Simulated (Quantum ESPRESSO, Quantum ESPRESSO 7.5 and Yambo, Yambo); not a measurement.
## Quasiparticle gap of GeH (chair-type functionalised monolayer) in Yambo

Wanted: ground state, empty states, screening and self-energy for GeH (chair-type functionalised monolayer).

Method: PBE and many-body steps on it, plane waves, in Quantum ESPRESSO 7.5 and Yambo 5.3.0.

### 1. The structure

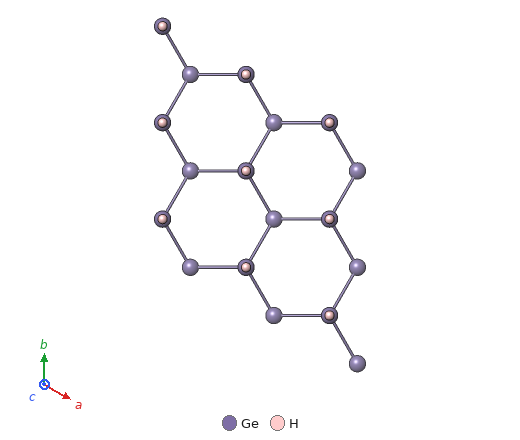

Start, viewed from above; germanium purple, hydrogen pink. 3×3×1 cells are drawn.

The cell holds 4 atoms: 2 Ge and 2 H. Cell: a = 3.919 Å, b = 3.919 Å, c = 17.000 Å, α = 90.0°, β = 90.0°, γ = 120.0°. It derives from  ([{'formula': 'Ge', 'spacegroup': 227, 'source': 'prototype of the bulk crystal'}]). Vacuum lies along c.

The start is a generated structure, not a measured one.

### 2. Relaxation

This step: Quantum ESPRESSO 7.5; DFT, PBE, plane waves, norm-conserving pseudopotentials.

A relaxation at this level of theory: leftover forces would pass straight into the levels.

pw.in reads:

```
&control
  calculation = 'vc-relax'
  prefix = 'x'
  outdir = 'o'
  pseudo_dir = 'pseudo'
  forc_conv_thr = 4e-4
  nstep = 60
/
&system
  ibrav = 0
  nat = 4
  ntyp = 2
  ecutwfc = 89.69999999999999
  nbnd = 21
  force_symmorphic = .true.
  occupations = 'smearing'
  smearing = 'fd'
  degauss = 0.002
/
&electrons
  conv_thr = 1e-9
  electron_maxstep = 80
  mixing_beta = 0.5
/
&ions
/
&cell
  press_conv_thr = 0.3
  cell_dofree = '2Dxy'
/
ATOMIC_SPECIES
  Ge 72.63 Ge.upf
  H 1.008 H.upf
CELL_PARAMETERS angstrom
  3.9192000000 0.0000000000 0.0000000000
  -1.9596000000 3.3941267625 0.0000000000
  0.0000000000 0.0000000000 17.0000000000
ATOMIC_POSITIONS crystal
  Ge 0.3333333333 0.6666666667 0.5235294118
  Ge 0.6666666667 0.3333333333 0.4764705882
  H 0.3333333333 0.6666666667 0.6113470588
  H 0.6666666667 0.3333333333 0.3886529412
K_POINTS automatic
  6 6 1 0 0 0
```

Run with:

```
OMP_NUM_THREADS=1 mpirun -n 8 pw.x -nk 8 -in pw.in > pw.out
```

Log:

```text
Program PWSCF v.7.5 starts

     This program is part of the open-source Quantum ESPRESSO suite
     for quantum simulation of materials; please cite
         "P. Giannozzi et al., J. Phys.:Condens. Matter 21 395502 (2009);
         "P. Giannozzi et al., J. Phys.:Condens. Matter 29 465901 (2017);
         "P. Giannozzi et al., J. Chem. Phys. 152 154105 (2020);
     in publications or presentations arising from this work. More details at
     Message from routine setup:
     using ibrav=0 with symmetry is DISCOURAGED, use correct ibrav instead

     Message from routine divide_et_impera:
     suboptimal parallelization: some nodes have no k-points

     G-vector sticks info

     bravais-lattice index     =            0
     lattice parameter (alat)  =       7.4062  a.u.
     unit-cell volume          =    1526.0579 (a.u.)^3
     number of atoms/cell      =            4
     number of atomic types    =            2
     number of electrons       =        30.00
     number of Kohn-Sham states=           21
     kinetic-energy cutoff     =      89.7000  Ry
     charge density cutoff     =     358.8000  Ry
     scf convergence threshold =      1.0E-09
     mixing beta               =       0.5000
     number of iterations used =            8  plain     mixing
     energy convergence thresh.=      1.0E-04
     force convergence thresh. =      4.0E-04
     press convergence thresh. =      3.0E-01
     Exchange-correlation= PBE
                           (   1   4   3   4   0   0   0)
     nstep                     =           60

     celldm(1)=   7.406215  celldm(2)=   0.000000  celldm(3)=   0.000000
     celldm(4)=   0.000000  celldm(5)=   0.000000  celldm(6)=   0.000000

     crystal axes: (cart. coord. in units of alat)
               a(1) = (   1.000000   0.000000   0.000000 )
               a(2) = (  -0.500000   0.866025   0.000000 )
               a(3) = (   0.000000   0.000000   4.337620 )

     reciprocal axes: (cart. coord. in units 2 pi/alat)
               b(1) = (  1.000000  0.577350 -0.000000 )
               b(2) = (  0.000000  1.154701  0.000000 )
               b(3) = (  0.000000 -0.000000  0.230541 )
     Pseudo is Norm-conserving + core correction, Zval = 14.0
     Generated using ONCVPSP code by D. R. Hamann
     Using radial grid of 1560 points,  6 beta functions with:
     Pseudo is Norm-conserving, Zval =  1.0
     Generated using ONCVPSP code by D. R. Hamann
     Using radial grid of 1166 points,  3 beta functions with:
     Ge               14.00    72.63000     Ge( 1.00)
     H                 1.00     1.00800     H ( 1.00)

     12 Sym. Ops., with inversion, found

   Cartesian axes

     site n.     atom                  positions (alat units)
         1        Ge     tau(   1) = (  -0.0000000   0.5773503   2.2708716  )
[...]
Cartesian axes

     site n.     atom                  positions (alat units)
         1        Ge     tau(   1) = (  -0.0000000   0.5996955   2.2625485  )
         2        Ge     tau(   2) = (   0.5193515   0.2998477   2.0750715  )
         3        H      tau(   3) = (  -0.0000000   0.5996955   2.6583388  )
         4        H      tau(   4) = (   0.5193515   0.2998477   1.6792811  )

     number of k points=     7  Fermi-Dirac smearing, width (Ry)=  0.0020
                       cart. coord. in units 2pi/alat
[...]
k(    6) = (   0.1604565   0.4631981   0.0000000), wk =   0.6666667
        k(    7) = (   0.3209130   0.5558377   0.0000000), wk =   0.1111111

     Dense  grid:   188959 G-vectors     FFT dimensions: (  48,  48, 200)

     Initial potential from superposition of free atoms

     starting charge      29.9983, renormalised to      30.0000
     Starting wfcs are   20 randomized atomic wfcs +    1 random wfcs

     per-process dynamical memory:   137.4 Mb

     Self-consistent Calculation

[...]
total energy              =    -359.58705152 Ry
[...]
iteration #  9     ecut=    89.70 Ry     beta= 0.50

     total energy              =    -359.58705152 Ry
     estimated scf accuracy    <          2.0E-10 Ry

     iteration # 10     ecut=    89.70 Ry     beta= 0.50

     End of self-consistent calculation

[...]
k = 0.0000 0.1853 0.0000 ( 23650 PWs)   bands (ev):

[...]
1.8285   1.9477   2.7261   2.8386   3.5064

          k = 0.0000 0.3706 0.0000 ( 23626 PWs)   bands (ev):

   -26.2868 -26.2732 -26.2168 -26.1759 -26.1581 -26.0982 -26.0711 -26.0608
   -26.0139 -25.9935 -12.2005  -9.0492  -5.6021  -4.8172  -3.4307  -0.1458
     2.0169   2.4375   3.4330   4.0972   4.1401

          k =-0.0000-0.5558 0.0000 ( 23584 PWs)   bands (ev):

     [... further k-points ...]

     the Fermi energy is    -1.7069 ev

!    total energy              =    -359.58705152 Ry
     estimated scf accuracy    <          3.1E-12 Ry
     smearing contrib. (-TS)   =      -0.00000000 Ry
     internal energy E=F+TS    =    -359.58705152 Ry

     The total energy is F=E-TS. E is the sum of the following terms:
     one-electron contribution =   -1034.99718883 Ry
     hartree contribution      =     525.66710026 Ry
     xc contribution           =     -88.62346504 Ry
     ewald contribution        =     238.36650209 Ry

     convergence has been achieved in  10 iterations

     Forces acting on atoms (cartesian axes, Ry/au):

[...]
atom    3 type  2   force =     0.00000000   -0.00000000    0.00029693
     atom    4 type  2   force =    -0.00000000    0.00000000   -0.00029693

     Total force =     0.000520     Total SCF correction =     0.000002

     Computing stress (Cartesian axis) and pressure

          total   stress  (Ry/bohr**3)                   (kbar)     P=        0.06
[...]
-0.00000000   0.00000009  -0.00000000           -0.00        0.01       -0.00
   0.00000000   0.00000000   0.00000105            0.00        0.00        0.15

     XML data file, charge density, pseudopotentials, collected wavefunctions

=------------------------------------------------------------------------------=
   JOB DONE.
=------------------------------------------------------------------------------=
```

Elapsed: 2.3 min, on 8 MPI ranks of Arm Neoverse V1, shared host; peak memory 1.6 GiB.

The steps of the relaxation:

| step | energy less that of the first step (eV) | largest force (eV/Å) | volume (Å³) |
| --- | --- | --- | --- |
| 1 | 0.0000 | 0.9213 | 226.14 |
| 2 | -0.0493 | 0.2947 | 227.27 |
| 3 | -0.0701 | 0.2187 | 229.22 |
| 4 | -0.0858 | 0.2863 | 231.38 |
| 5 | -0.1033 | 0.2546 | 234.64 |
| 6 | -0.1171 | 0.2399 | 239.58 |
| 7 | -0.1199 | 0.1812 | 241.05 |
| 8 | -0.1224 | 0.1431 | 242.27 |
| 9 | -0.1244 | 0.1821 | 243.01 |
| 10 | -0.1262 | 0.1381 | 243.68 |
| 11 | -0.1269 | 0.0496 | 243.95 |
| 12 | -0.1270 | 0.0076 | 243.98 |
| 13 | -0.1271 | 0.0076 | 243.98 |

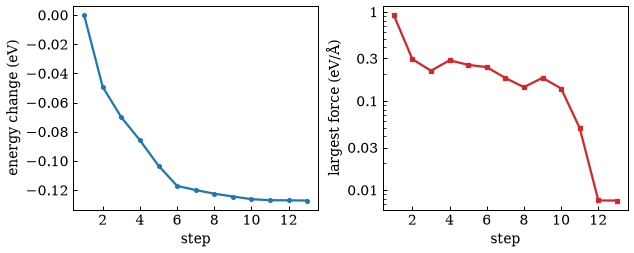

Energy and largest force along the relaxation.

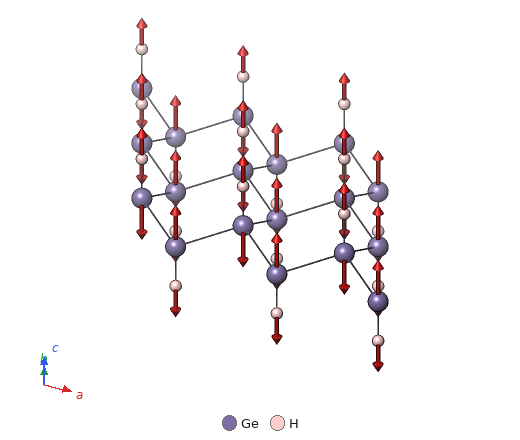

Displacements in the relaxation, exaggerated, measured against the changing cell; the longest in the cell stands for 0.03 Å. 3×3×1 cells are drawn.

| cell as run | before | after | change |
| --- | --- | --- | --- |
| a (Å) | 3.919 | 4.071 | +3.9 % |
| b (Å) | 3.919 | 4.071 | +3.9 % |

The atoms that moved most (Å, along periodic axes as changes of fractional coordinates times the final cell, across vacuum about the mean position):

| atom | dx | dy | dz | length |
| --- | --- | --- | --- | --- |
| Ge2 | 0.000 | 0.000 | 0.033 | 0.033 |
| Ge1 | 0.000 | 0.000 | -0.033 | 0.033 |
| H4 | 0.000 | 0.000 | -0.026 | 0.026 |
| H3 | 0.000 | 0.000 | 0.026 | 0.026 |

The relaxed structure:

```cif
data_structure
_symmetry_space_group_name_H-M 'P 1'
_symmetry_Int_Tables_number 1
_cell_length_a 4.0709
_cell_length_b 4.0709
_cell_length_c 17.0000
_cell_angle_alpha 90.000
_cell_angle_beta 90.000
_cell_angle_gamma 120.000
_cell_volume 243.98
loop_
_atom_site_label
_atom_site_type_symbol
_atom_site_fract_x
_atom_site_fract_y
_atom_site_fract_z
_atom_site_occupancy
Ge1 Ge 0.33333 0.66667 0.52161 1
Ge2 Ge 0.66667 0.33333 0.47839 1
H3 H 0.33333 0.66667 0.61286 1
H4 H 0.66667 0.33333 0.38714 1
```

### 3. Ground state

The ground-state density comes first.

pw.in reads:

```
&control
  calculation = 'scf'
  prefix = 'x'
  outdir = 'o'
  pseudo_dir = 'pseudo'
  tprnfor = .true.
  tstress = .true.
/
&system
  ibrav = 0
  nat = 4
  ntyp = 2
  ecutwfc = 116.0
  nbnd = 29
  force_symmorphic = .true.
/
&electrons
  conv_thr = 1e-10
  electron_maxstep = 80
  mixing_beta = 0.5
/
ATOMIC_SPECIES
  Ge 72.63 Ge.upf
  H 1.008 H.upf
CELL_PARAMETERS angstrom
  4.0708848537 0.0000000001 0.0000000000
  -2.0354424269 3.5254896992 0.0000000000
  0.0000000000 0.0000000000 17.0000000000
ATOMIC_POSITIONS crystal
  Ge 0.3333333333 0.6666666667 0.5216105840
  Ge 0.6666666667 0.3333333333 0.4783894160
  H 0.3333333333 0.6666666667 0.6128565588
  H 0.6666666667 0.3333333333 0.3871434412
K_POINTS automatic
  9 9 1 0 0 0
```

Log:

```text
[banner, memory and clock lines left out]
Program PWSCF v.7.5 starts

     Message from routine setup:
     using ibrav=0 with symmetry is DISCOURAGED, use correct ibrav instead

     G-vector sticks info

     bravais-lattice index     =            0
     lattice parameter (alat)  =       7.6929  a.u.
     unit-cell volume          =    1646.4699 (a.u.)^3
     number of atoms/cell      =            4
     number of atomic types    =            2
     number of electrons       =        46.00
     number of Kohn-Sham states=           29
     kinetic-energy cutoff     =     116.0000  Ry
     charge density cutoff     =     464.0000  Ry
     scf convergence threshold =      1.0E-10
     mixing beta               =       0.5000
     number of iterations used =            8  plain     mixing
     Exchange-correlation= PBE
                           (   1   4   3   4   0   0   0)

     celldm(1)=   7.692857  celldm(2)=   0.000000  celldm(3)=   0.000000
     celldm(4)=   0.000000  celldm(5)=   0.000000  celldm(6)=   0.000000

     crystal axes: (cart. coord. in units of alat)
               a(1) = (   1.000000   0.000000   0.000000 )
               a(2) = (  -0.500000   0.866025   0.000000 )
               a(3) = (   0.000000   0.000000   4.175996 )

     reciprocal axes: (cart. coord. in units 2 pi/alat)
               b(1) = (  1.000000  0.577350 -0.000000 )
               b(2) = ( -0.000000  1.154701  0.000000 )
               b(3) = (  0.000000 -0.000000  0.239464 )
     Pseudo is Norm-conserving + core correction, Zval = 22.0
     Generated using ONCVPSP code by D. R. Hamann
     Using radial grid of 1560 points,  6 beta functions with:
     Pseudo is Norm-conserving, Zval =  1.0
     Generated using ONCVPSP code by D. R. Hamann
     Using radial grid of 1166 points,  3 beta functions with:
     Ge               22.00    72.63000     Ge( 1.00)
     H                 1.00     1.00800     H ( 1.00)

     12 Sym. Ops., with inversion, found

   Cartesian axes

     site n.     atom                  positions (alat units)
         1        Ge     tau(   1) = (  -0.0000000   0.5773503   2.1782439  )
         2        Ge     tau(   2) = (   0.5000000   0.2886751   1.9977524  )
         3        H      tau(   3) = (  -0.0000000   0.5773503   2.5592867  )
         4        H      tau(   4) = (   0.5000000   0.2886751   1.6167096  )

     number of k points=    12
                       cart. coord. in units 2pi/alat
        k(    1) = (   0.0000000   0.0000000   0.0000000), wk =   0.0246914
        k(    2) = (  -0.0000000   0.1283001   0.0000000), wk =   0.1481481
        k(    3) = (  -0.0000000   0.2566001   0.0000000), wk =   0.1481481
        k(    4) = (  -0.0000000   0.3849002   0.0000000), wk =   0.1481481
        k(    5) = (  -0.0000000   0.5132002   0.0000000), wk =   0.1481481
        k(    6) = (   0.1111111   0.1924501   0.0000000), wk =   0.1481481
        k(    7) = (   0.1111111   0.3207501   0.0000000), wk =   0.2962963
        k(    8) = (   0.1111111   0.4490502   0.0000000), wk =   0.2962963
        k(    9) = (   0.1111111   0.5773503   0.0000000), wk =   0.1481481
        k(   10) = (   0.2222222   0.3849002   0.0000000), wk =   0.1481481
        k(   11) = (   0.2222222   0.5132002   0.0000000), wk =   0.2962963
        k(   12) = (   0.3333333   0.5773503   0.0000000), wk =   0.0493827

     Dense  grid:   277967 G-vectors     FFT dimensions: (  54,  54, 225)

     Initial potential from superposition of free atoms

     starting charge      45.9983, renormalised to      46.0000
     Starting wfcs are   28 randomized atomic wfcs +    1 random wfcs

     per-process dynamical memory:   184.2 Mb

     Self-consistent Calculation

     iteration #  1     ecut=   116.00 Ry     beta= 0.50

     Threshold (ethr) on eigenvalues was too large:
     Diagonalizing with lowered threshold

     total energy              =   -1120.88443553 Ry
     estimated scf accuracy    <       0.13457470 Ry

     iteration #  2     ecut=   116.00 Ry     beta= 0.50

     total energy              =   -1120.88362212 Ry
     estimated scf accuracy    <       0.01861513 Ry

     iteration #  3     ecut=   116.00 Ry     beta= 0.50

     total energy              =   -1120.88506149 Ry
     estimated scf accuracy    <       0.00028265 Ry

     iteration #  4     ecut=   116.00 Ry     beta= 0.50

     total energy              =   -1120.88508326 Ry
     estimated scf accuracy    <       0.00004420 Ry

     iteration #  5     ecut=   116.00 Ry     beta= 0.50

     total energy              =   -1120.88508683 Ry
     estimated scf accuracy    <       0.00000088 Ry

     iteration #  6     ecut=   116.00 Ry     beta= 0.50

     total energy              =   -1120.88508701 Ry
     estimated scf accuracy    <       0.00000006 Ry

     iteration #  7     ecut=   116.00 Ry     beta= 0.50

     total energy              =   -1120.88508702 Ry
     estimated scf accuracy    <          4.8E-09 Ry

     iteration #  8     ecut=   116.00 Ry     beta= 0.50

     total energy              =   -1120.88508703 Ry
     estimated scf accuracy    <          1.6E-10 Ry

     iteration #  9     ecut=   116.00 Ry     beta= 0.50

     End of self-consistent calculation

          k = 0.0000 0.0000 0.0000 ( 34725 PWs)   bands (ev):

  -165.0924-165.0908-112.2398-112.2398-112.2310-112.2310-112.1932-112.1927
   -26.0877 -26.0877 -26.0220 -26.0220 -25.9950 -25.9469 -25.8569 -25.8569
   -25.8402 -25.8402 -13.1279  -8.2700  -4.5254  -2.0911  -2.0911  -1.0819
     1.7735   2.0455   2.0455   2.2589   3.2625

          k =-0.0000 0.1283 0.0000 ( 34697 PWs)   bands (ev):

  -165.0924-165.0909-112.2399-112.2396-112.2313-112.2310-112.1932-112.1927
   -26.0939 -26.0916 -26.0166 -26.0128 -25.9971 -25.9442 -25.8657 -25.8646
   -25.8344 -25.8329 -13.0032  -8.2857  -4.5360  -3.3567  -2.3488   0.0220
     1.8120   1.9049   2.5005   2.5363   3.4339

          k =-0.0000 0.2566 0.0000 ( 34731 PWs)   bands (ev):

  -165.0923-165.0910-112.2400-112.2391-112.2319-112.2308-112.1931-112.1927
   -26.1051 -26.0970 -26.0168 -25.9966 -25.9944 -25.9347 -25.8788 -25.8732
   -25.8305 -25.8238 -12.6374  -8.4263  -4.7491  -4.5389  -2.8572   0.2472
     2.1732   2.3102   3.2626   3.4891   3.5529

          k =-0.0000 0.3849 0.0000 ( 34745 PWs)   bands (ev):

     [... further k-points ...]

     highest occupied, lowest unoccupied level (ev):    -2.0911   -1.0819

!    total energy              =   -1120.88508703 Ry
     estimated scf accuracy    <          3.9E-11 Ry

     The total energy is the sum of the following terms:
     one-electron contribution =   -3072.76774460 Ry
     hartree contribution      =    1503.98617189 Ry
     xc contribution           =    -111.50925547 Ry
     ewald contribution        =     559.40574115 Ry

     convergence has been achieved in   9 iterations

     Forces acting on atoms (cartesian axes, Ry/au):

     atom    1 type  1   force =    -0.00000000   -0.00000000    0.00038560
     atom    2 type  1   force =     0.00000000    0.00000000   -0.00038560
     atom    3 type  2   force =    -0.00000000   -0.00000000   -0.00036631
     atom    4 type  2   force =     0.00000000   -0.00000000    0.00036631

     Total force =     0.000752     Total SCF correction =     0.000142
     SCF correction compared to forces is large: reduce conv_thr to get better values

     Computing stress (Cartesian axis) and pressure

          total   stress  (Ry/bohr**3)                   (kbar)     P=       -0.90
  -0.00000585   0.00000000   0.00000000           -0.86        0.00        0.00
   0.00000000  -0.00000585   0.00000000            0.00       -0.86        0.00
   0.00000000   0.00000000  -0.00000670            0.00        0.00       -0.98

     XML data file, charge density, pseudopotentials, collected wavefunctions
```

Elapsed: 54 s, on 8 MPI ranks; peak memory 2.1 GiB; 6.9 min of CPU time.

Numbers from this step:

```
total energy               : -15250.4185 eV
gap                        : 1.009 eV
k of the valence top       : 0, 0, 0
k of the conduction bottom : 0, 0, 0
least direct gap           : 1.009 eV
pressure                   : -0.09 GPa
```

The gap is direct, at Γ.

With these pseudopotential files and this cutoff the stress is not reliable, so the pressure is no result.

(Part 1 of 3 ends here.)

[Paths, hosts, dates, memory and timing lines, banners, echoed tables and standing remarks are left out of the program output.]

[Logs are printed without paths, hosts, clocks, repeated set-up lines and the standing remarks that a program may print on its own settings, such as how far it seeks lower states.]

[Runs of the session that timed out or met a known fault of the program may be left out.]

[Hosts, paths, dates, database ids (printed as entryN), source tags and the programs' standing remarks are cut or masked in the printed files.]
